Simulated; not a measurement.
**Ta (bcc type): how the settings move a single-point run**

Question: which choices in the input matter for Ta (bcc type)?

Method: reference: DFT, LDA, all-electron LAPW, scalar-relativistic.

1 further run of the same task is left out (it didn't finish). Runs told in other sessions of the task aren't counted.

## (1) The system as given

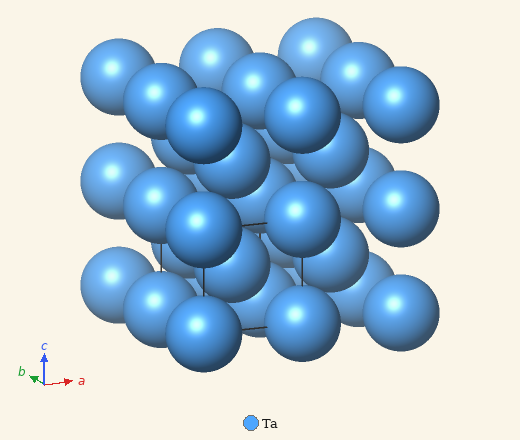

Start, viewed slightly off an axis; tantalum blue. 2×2×2 cells are drawn. Atoms on the faces are drawn again on the opposite ones. The cell drawn here is the conventional one.

Coordinates:

```
CELL_PARAMETERS angstrom
-1.19843 1.19843 1.19843
1.19843 -1.19843 1.19843
1.19843 1.19843 -1.19843
ATOMIC_POSITIONS crystal
Ta 0.00000 0.00000 0.00000
```

## (2) Reference

Contents of input.yaml:

```yaml
crystal:
  lattice:
    - [-1.1984303393, 1.1984303393, 1.1984303393]
    - [1.1984303393, -1.1984303393, 1.1984303393]
    - [1.1984303393, 1.1984303393, -1.1984303393]
  atoms:
    - { symbol: Ta, position: [0.0, 0.0, 0.0] }
kpoints:
  mp_grid: { grid: [16, 16, 16] }
  band_path:
    path:
      - [0.0, 0.0, 0.0]
      - [0.5, -0.5, 0.5]
      - [0.0, 0.0, 0.5]
      - [0.0, 0.0, 0.0]
      - [0.25, 0.25, 0.25]
      - [0.5, -0.5, 0.5]
      - [0.25, 0.25, 0.25]
      - [0.0, 0.0, 0.5]
    npoints: 8
scf:
  occupations: { method: fermi_dirac, width: 0.05 }
hamiltonian:
  xc: lda
  pseudopotentials: { kind: all_electron, lapw: { basis_error: 0.001 } }
output:
  forces: true
  stress: true
  eigenvalues: true
  populations: true
  dos: { projected: true, de: 0.2, e_range: [-14, 8] }
```

The run is started by

```bash
$ dft run input.yaml --threads 1 --pin off --max-ram 2048MiB --backend cpu --events-out ev --progress --plain --runs-dir out
```

The main lines of its log:

```text
[...]
Basis set: ecut = 597.939105588939 eV, 225 PW (Γ), exchange–correlation at level 2
[...]
k-points: 145 of 4096
[...]
SCF iter   1: F=—  HF=-424302.745600 eV  |F-HF|=—  |Δ(HF+E_count)|=         —  Δρ=3.08e-2  dr2=1.51e-2  ethr=3.32e-5  ⟨swp⟩=3.3  Hψ=27202  notcnv=0
preconditioner: auto → Kerker (q_TF=auto, 3.731 Å⁻¹)  [metal: Δε(μ)=0.042 eV  Ē_g=37.009 eV  σ=0.050 eV  W_gap=0.21  n_scr=12 (ndim 8)  ℏωp=73.5 eV  f_vac=0.000  D(μ)=0.51/eV (n_scr^D=0)]
SCF iter   2: F=—  HF=-424302.341350 eV  |F-HF|=—  |Δ(HF+E_count)|=   4.04e-1  Δρ=1.60e-2  dr2=6.08e-3  ethr=3.32e-5  ⟨swp⟩=3.0  Hψ=13720  notcnv=0
[...]
SCF iter   6: F=—  HF=-424302.188993 eV  |F-HF|=—  |Δ(HF+E_count)|=   1.22e-5  Δρ=6.66e-5  dr2=1.51e-7  ethr=2.55e-8  ⟨swp⟩=2.0  Hψ=11634  notcnv=0
SCF iter   7: F=-424302.188992 eV  HF=-424302.188992 eV  |F-HF|=4.73e-8  |Δ(HF+E_count)|=   8.20e-7  Δρ=2.58e-5  dr2=2.92e-8  ethr=3.35e-10  ⟨swp⟩=2.0  Hψ=11634  notcnv=0
[...]
SCF converged after 7 iterations
Free energy (F): -424302.188992 eV
[...]
E sigma→0 (E₀):  -424302.186996 eV
[...]
Fermi energy:    68.249122 eV
[...]
  P = ⅓ Tr σ = 1208.3543 GPa (12083.543 kbar)
[...]
```

It took 25 s on 1 thread of Intel Xeon Platinum 8259CL at 2.50GHz (Skylake/Cascade Lake), shared host; peak memory 0.48 GiB.

## (3) Changed: xc revpbe, hubbard.sites [{species: Ta, l: d, u_eff: 3.0}], hubbard.double_counting fll

input.yaml: that of step 2 with these lines changed.

```diff
@@ -23,4 +23,5 @@
 hamiltonian:
-  xc: lda
+  xc: revpbe
   pseudopotentials: { kind: all_electron, lapw: { basis_error: 0.001 } }
+  hubbard: { sites: [{ species: Ta, l: d, u_eff: 3.0 }], double_counting: fll }
 output:
@@ -30,2 +31 @@
   populations: true
-  dos: { projected: true, de: 0.2, e_range: [-14, 8] }
```

The run is started by

```bash
$ dft run input.yaml --threads 1 --pin off --max-ram 2048MiB --backend cpu --events-out ev --progress --plain --runs-dir out
```

Log, shortened:

```text
Ta: projections on atomic orbitals take those of the free atom 1s2 2s2 2p6 3s2 3p6 3d10 4s2 4p6 4d10 4f14 5s2 5p6 5d3 6s2, of charge +0.00 (hamiltonian.pseudopotentials.projection_atoms)
LAPW: plane waves up to 12.530 Å⁻¹, error target 1.0e-3 eV per atom; small_component_spin mean_spin; Ta in spheres of 1.038 Å, 45 of its electrons in bands, Dirac shells []
[...]
Pseudopotentials: kind: all_electron
Pseudopotential: Ta, LAPW, valence charge 45, Koelling and Harmon's equation, gaussian nucleus
Functional definition: revPBE
[...]
Crystal: 1 atoms, lattice volume = 6.885 Å³
Basis set: ecut = 598.2168198877472 eV, 225 PW (Γ), exchange–correlation at level 2
Bands: 27, of which v1, the nominal top of the filled ones, is band 23 counted from 1 (22 counted from 0)
Symmetry: 48 space group operations
Space group: Im-3m (ITA 229), of the structure as read, at distance tolerance 1.9e-5 Å
k-points: 145 of 4096
[...]
SCF iter   1: F=—  HF=-424554.628527 eV  |F-HF|=—  |Δ(HF+E_count)|=         —  Δρ=3.39e-2  dr2=1.94e-2  ethr=4.27e-5  ⟨swp⟩=3.2  Hψ=27027  notcnv=0
[...]
the basis was enlarged: its passes take 81.8 KiB over the memory plan, 1 of 1 planned eigensolver slots
[...]
SCF iter   7: F=-424554.696083 eV  HF=-424554.696083 eV  |F-HF|=1.98e-9  |Δ(HF+E_count)|=   5.85e-8  Δρ=8.70e-6  dr2=1.60e-9  ethr=4.87e-10  ⟨swp⟩=2.0  Hψ=11634  notcnv=0
[...]
NSCF: frozen V_eff on 57 k-points
SCF converged after 7 iterations
Free energy (F): -424554.696083 eV
[...]
E sigma→0 (E₀):  -424554.694054 eV
Entropy (-TS):   -0.004059 eV (-4.059 meV/atom)
Fermi energy:    68.692236 eV
[...]
--- Forces (eV/Å), atoms counted from 1 ---
  atom   1  Ta    -0.00000000     0.00000000     0.00000000
[...]
--- Stress (GPa, compression-positive) ---
     1273.924742      -0.000000       0.000000
       -0.000000    1273.924742       0.000000
        0.000000       0.000000    1273.924742
  P = ⅓ Tr σ = 1273.9247 GPa (12739.247 kbar)
--- Band table (eV; the first three rows and the last of 145) ---
[...]
Occupation matrices written to <dir>
--- Löwdin populations: 1 site ---
  site symbol       q [e]
     0     Ta     72.9499
  spilling = 0.000686 (of n_electrons = 73.000000)
```

Wall time 33 s (1 thread of Intel Xeon Platinum 8259CL at 2.50GHz (Skylake/Cascade Lake), shared host); peak memory 0.52 GiB.

Total energies don't compare across a change of functional; the pressure goes from 1208.4 to 1273.9 GPa. The Hubbard U and double counting of the Hubbard term changed too.

## (4) Variant: occupations.width 0.1, n_extra_bands 16, xc r2scan

input.yaml: that of step 2 with these lines changed.

```diff
@@ -21,5 +21,6 @@
 scf:
-  occupations: { method: fermi_dirac, width: 0.05 }
+  occupations: { method: fermi_dirac, width: 0.1 }
+  n_extra_bands: 16
 hamiltonian:
-  xc: lda
+  xc: r2scan
   pseudopotentials: { kind: all_electron, lapw: { basis_error: 0.001 } }
@@ -30,2 +31 @@
   populations: true
-  dos: { projected: true, de: 0.2, e_range: [-14, 8] }
```

The run is started by

```bash
$ dft run input.yaml --threads 1 --pin off --max-ram 2048MiB --backend cpu --events-out ev --progress --plain --runs-dir out
```

Log, shortened:

```text
Ta: projections on atomic orbitals take those of the free atom 1s2 2s2 2p6 3s2 3p6 3d10 4s2 4p6 4d10 4f14 5s2 5p6 5d3 6s2, of charge +0.00 (hamiltonian.pseudopotentials.projection_atoms)
LAPW: plane waves up to 12.530 Å⁻¹, error target 1.0e-3 eV per atom; small_component_spin mean_spin; Ta in spheres of 1.038 Å, 45 of its electrons in bands, Dirac shells []
scf.n_extra_bands = 16 over 23 filled bands (N_el = 45.0): the run solves 39 bands
[...]
[... 2 set-up lines as earlier in the session ...]
Functional definition: r2SCAN
[...]
Crystal: 1 atoms, lattice volume = 6.885 Å³
Basis set: ecut = 598.1418216280989 eV, 225 PW (Γ), exchange–correlation at level 3
Bands: 39, of which v1, the nominal top of the filled ones, is band 23 counted from 1 (22 counted from 0)
[... 1 set-up line as earlier in the session ...]
[...]
the basis was enlarged: its passes take 3.1 MiB over the memory plan, 1 of 1 planned eigensolver slots
[...]
SCF iter   9: F=-424596.863613 eV  HF=-424596.863613 eV  |F-HF|=5.24e-10  |Δ(HF+E_count)|=   1.34e-9  Δρ=1.41e-6  dr2=3.19e-11  dr2_τ=7.66e-9  ethr=1.43e-11  ⟨swp⟩=2.0  Hψ=13777  notcnv=0
[...]
NSCF: frozen V_eff on 57 k-points
SCF converged after 9 iterations
Free energy (F): -424596.863613 eV
[...]
E sigma→0 (E₀):  -424596.856611 eV
Entropy (-TS):   -0.014004 eV (-14.004 meV/atom)
Fermi energy:    68.567980 eV
[...]
--- Forces (eV/Å), atoms counted from 1 ---
  atom   1  Ta     0.00000000     0.00000000    -0.00000000
[...]
--- Stress (GPa, compression-positive) ---
     1244.958852      -0.000000      -0.000000
       -0.000000    1244.958852      -0.000000
       -0.000000      -0.000000    1244.958852
  P = ⅓ Tr σ = 1244.9589 GPa (12449.589 kbar)
--- Band table (eV; the first three rows and the last of 145) ---
[...]
--- Löwdin populations: 1 site ---
  site symbol       q [e]
     0     Ta     72.9518
  spilling = 0.000661 (of n_electrons = 73.000000)
```

Wall time 42 s (1 thread of Intel Xeon Platinum 8259CL at 2.50GHz (Skylake/Cascade Lake), shared host); peak memory 0.61 GiB.

Total energies don't compare across a change of functional; the pressure goes from 1208.4 to 1245.0 GPa. The smearing changed too.

## (5) All runs together

| run | ending | energy change | pressure (GPa) | gap (eV) | force (eV/Å) | cycles | time |
| --- | --- | --- | --- | --- | --- | --- | --- |
| reference | converged | - | 1208.4 | 0.00 | 0.00 | 7 | 25 s |
| 1: xc revpbe, hubbard.sites [{species: Ta, l: d, u_eff: 3.0}], hubbard.double_counting fll | converged | not comparable | 1273.9 | 0.00 | 0.00 | 7 | 33 s |
| 2: occupations.width 0.1, n_extra_bands 16, xc r2scan | converged | not comparable | 1245.0 | 0.00 | 0.00 | 9 | 42 s |

Times don't compare one to one where runs were asked for different outputs or read a saved state (see the inputs); cycles may leave out searches for a lower state.

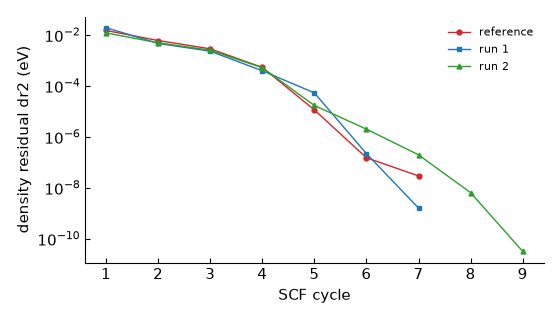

Residual by cycle in the longest SCF loop of each run; runs are numbered as in the table.

A changed U is a change of model: its shifts are not errors of convergence. The structure is not at rest: the sound run finds 1208 GPa, so these are no properties of the relaxed crystal. 
